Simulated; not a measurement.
**One shape, several levels: [AlH4]− (SMILES [AlH4-])**

Aim: a comparison of 6 runs (HF/6-31G, BLYP/3-21G, CAM-B3LYP/3-21G, CAM-B3LYP/6-31G, UPBE0/6-31G, r2SCAN0/3-21G) of [AlH4]−. 

Program for the calculation: unnamed code.

2 further runs of the same task are left out: 2 set aside as unsound or not needed.

**1. The structure to begin with**

[AlH4]−: 5 atoms, total charge -1, spin state singlet. As SMILES, `[AlH4-]`. The H2–Al1 distance was set to 2.441 Å, away from the relaxed value. At this shape a bond of the SMILES string is far longer than usual.

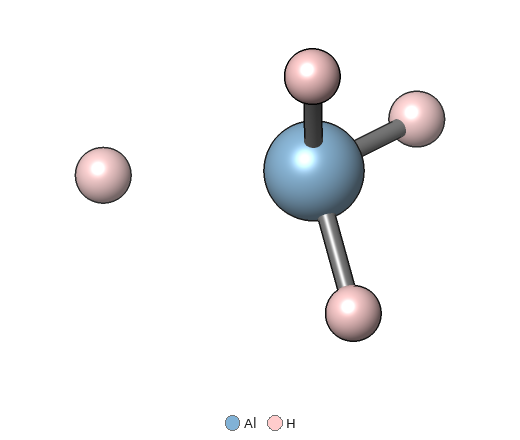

The structure, seen from a chosen angle (aluminium light blue, hydrogen pink).

**2. A single-point energy at HF/6-31G (run 1)**

Contents of molecule.yaml:

```yaml
crystal:
  periodic: [false, false, false]
  atoms:
    - symbol: Al
      position_ang: [-0.721761, 0.252217, -0.279816]
    - symbol: H
      position_ang: [1.443510, -0.504270, 0.556410]
    - symbol: H
      position_ang: [-1.904711, -0.352343, 0.660394]
    - symbol: H
      position_ang: [-0.925581, -0.264973, -1.809446]
    - symbol: H
      position_ang: [-0.778411, 1.878007, -0.242486]
basis:
  gaussian: {orbitals: 6-31G}
total_charge: -1
hamiltonian: {xc: hf}
accuracy: high
```

Command:

```console
$ dft run molecule.yaml --threads 1 --pin off --max-ram 2610MiB --events-out events.jsonl --progress --plain --runs-dir runs
```

The log of the run:

```text
Warning: RAYON_NUM_THREADS=1 ignored (pool sized by the plan → 1); use --threads N
Functional definition: HF
  name "HF"
  exchange = exact_x
  correlation = 0
480 factors; integrals over basis functions are off by at most 3.3e-9 eV
mean field evaluation 1: about -6642.7533 eV, gradient 8.9e0 eV
mean field evaluation 2: about -6642.7559 eV, gradient 8.9e0 eV
mean field evaluation 4: about -6643.3208 eV, gradient 3.8e-1 eV
mean field evaluation 8: about -6643.3224 eV, gradient 7.5e-5 eV
mean field -6643.32241486 eV, -244.1375957403 hartree, gradient 8.6e-9 eV, S^2 0.000000; 0 other end points of the search recorded, 0 dependent functions left out
reference -6643.32241486 eV, -244.1375957403 hartree; 9, 9 occupied and 12, 12 virtual orbitals, 480 factors
Total energy: -6643.32241486 eV, -244.1375957403 hartree
```

It took 0.18 s on 1 thread of Arm Neoverse V1, shared host.

**3. The energy at BLYP/3-21G (run 2)**

Contents of molecule.yaml:

```yaml
crystal:
  periodic: [false, false, false]
  atoms:
    - {symbol: Al, position_ang: [-0.721761, 0.252217, -0.279816]}
    - {symbol: H, position_ang: [1.443510, -0.504270, 0.556410]}
    - {symbol: H, position_ang: [-1.904711, -0.352343, 0.660394]}
    - {symbol: H, position_ang: [-0.925581, -0.264973, -1.809446]}
    - {symbol: H, position_ang: [-0.778411, 1.878007, -0.242486]}
basis:
  gaussian:
    orbitals: 3-21G.json
hamiltonian:
  xc: {name: BLYP}
accuracy: high
total_charge: -1
```

The basis set 3-21G is read from a file made from the Basis Set Exchange's data (not shown).

Command:

```console
$ dft run molecule.yaml --threads 1 --pin off --max-ram 2610MiB --events-out events.jsonl --progress --plain --runs-dir runs
```

The log of the run:

```text
Warning: RAYON_NUM_THREADS=1 ignored (pool sized by the plan → 1); use --threads N
Functional definition: BLYP
  name "BLYP"
  parameter beta = 0.0042
  parameter a = 0.04918
  parameter b = 0.132
  parameter c = 0.2533
  parameter d = 0.349
  exchange = b88_x(beta = beta)
  correlation = lyp_c(a = a, b = b, c = c, d = d)
421 factors; integrals over basis functions are off by at most 2.4e-9 eV
mean field evaluation 1: about -6622.4547 eV, gradient 1.5e1 eV
mean field evaluation 2: about -6620.9205 eV, gradient 2.0e1 eV
mean field evaluation 4: about -6623.5472 eV, gradient 7.1e-1 eV
mean field evaluation 8: about -6623.5460 eV, gradient 1.4e-3 eV
mean field evaluation 16: about -6623.5460 eV, gradient 7.5e-8 eV
mean field -6623.54603783 eV, -243.4108272896 hartree, gradient 7.5e-8 eV, S^2 0.000000; 0 other end points of the search recorded, 0 dependent functions left out
reference -6623.54608924 eV, -243.4108291788 hartree; 9, 9 occupied and 12, 12 virtual orbitals, 421 factors
Total energy: -6623.54608924 eV, -243.4108291788 hartree
```

Run time: 0.85 s. Hardware: 1 thread of Arm Neoverse V1, shared host.

Runs 3 to 5 aren't shown in full; the table further down has their settings and results.

**4. A single-point energy at r2SCAN0/3-21G (run 6)**

Contents of job.yaml:

```yaml
crystal:
  periodic: [false, false, false]
  atoms:
    - {symbol: Al, position_ang: [-0.721761, 0.252217, -0.279816]}
    - {symbol: H, position_ang: [1.443510, -0.504270, 0.556410]}
    - {symbol: H, position_ang: [-1.904711, -0.352343, 0.660394]}
    - {symbol: H, position_ang: [-0.925581, -0.264973, -1.809446]}
    - {symbol: H, position_ang: [-0.778411, 1.878007, -0.242486]}
basis:
  gaussian: {orbitals: 3-21G.json}
total_charge: -1
hamiltonian: {xc: {name: r2SCAN0}}
accuracy: high
```

The basis set 3-21G is read from a file made from the Basis Set Exchange's data (not shown).

Command:

```console
$ dft run job.yaml --threads 1 --pin off --max-ram 2610MiB --events-out events.jsonl --progress --plain --runs-dir runs
```

The log of the run:

```text
Warning: RAYON_NUM_THREADS=1 ignored (pool sized by the plan → 1); use --threads N
Functional definition: r2SCAN0
  name "r2SCAN0"
  parameter a = 0.25
  parameter k0 = 0.174
  parameter k1 = 0.065
  parameter a1 = 4.9479
  exchange = (1 - a)*r2scan_x(k0 = k0, k1 = k1, a1 = a1) + a*exact_x
  correlation = r2scan_c
421 factors; integrals over basis functions are off by at most 2.4e-9 eV
mean field evaluation 1: about -6622.3227 eV, gradient 8.8e0 eV
mean field evaluation 2: about -6622.4800 eV, gradient 6.7e0 eV
mean field evaluation 4: about -6622.7710 eV, gradient 1.0e-1 eV
mean field evaluation 8: about -6622.7681 eV, gradient 1.6e-3 eV
mean field evaluation 16: about -6622.7681 eV, gradient 1.6e-8 eV
mean field -6622.76810878 eV, -243.3822389242 hartree, gradient 1.6e-8 eV, S^2 0.000000; 0 other end points of the search recorded, 0 dependent functions left out
reference -6622.76810949 eV, -243.3822389503 hartree; 9, 9 occupied and 12, 12 virtual orbitals, 421 factors
Total energy: -6622.76810949 eV, -243.3822389503 hartree
```

Run time: 2.2 s. Hardware: 1 thread of Arm Neoverse V1, shared host; peak memory 0.12 GiB.

**5. All runs side by side**

```tsv
run	level	energy (Eh)	wall time
1	HF/6-31G	-244.137596	0.18 s
2	BLYP/3-21G	-243.410829	0.85 s
3	CAM-B3LYP/3-21G	-243.421988	1.1 s
4	CAM-B3LYP/6-31G	-244.752320	1.3 s
5	UPBE0/6-31G	-244.631537	1.6 s
6	r2SCAN0/3-21G	-243.382239	2.2 s
```

**6. What came out**

| quantity | value |
| --- | --- |
| run 6: total energy | -243.38224 Eh |

What this shows: Totals of different functionals can't be ranked against each other. All runs together took 7.1 s, the longest 2.2 s.
